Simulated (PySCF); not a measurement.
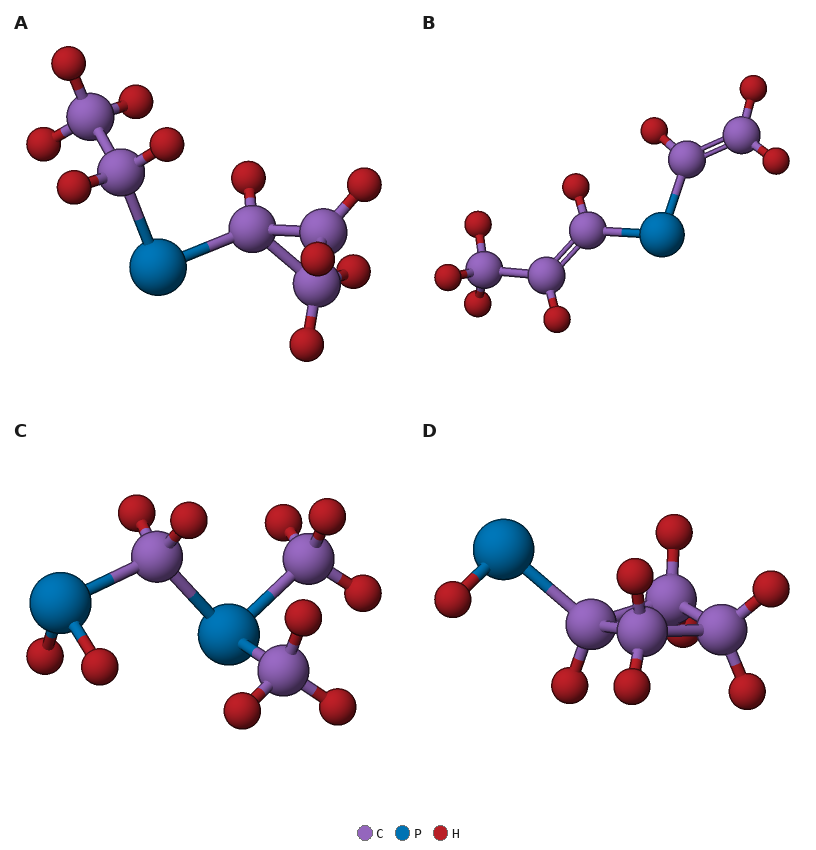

Simulated data, not a measurement (program: PySCF).

```xyz
13
charge -1, multiplicity 1
P     1.9377    1.3443   -0.6994
C     0.6146    0.4610    0.2702
C    -0.8387    0.8312   -0.0694
C    -1.2108   -0.6530   -0.0146
C     0.2768   -1.0113   -0.0626
H     2.9383    0.7155   -0.0234
H     0.8114    0.5794    1.3418
H    -1.3533    1.4965    0.6263
H    -0.9084    1.2432   -1.0753
H    -1.8328   -1.0330   -0.8293
H    -1.6739   -0.9297    0.9355
H     0.6122   -1.2764   -1.0638
H     0.6227   -1.7673    0.6461
```

**Which panel shows the molecule in this file?**

D. The file holds C4H8P(-), `[PH-]C1CCC1`.

Cost: 4 timed runs behind this (inputs of 13 to 16 atoms) needed 41 to 91 s of wall time each, on one thread (processor not recorded).
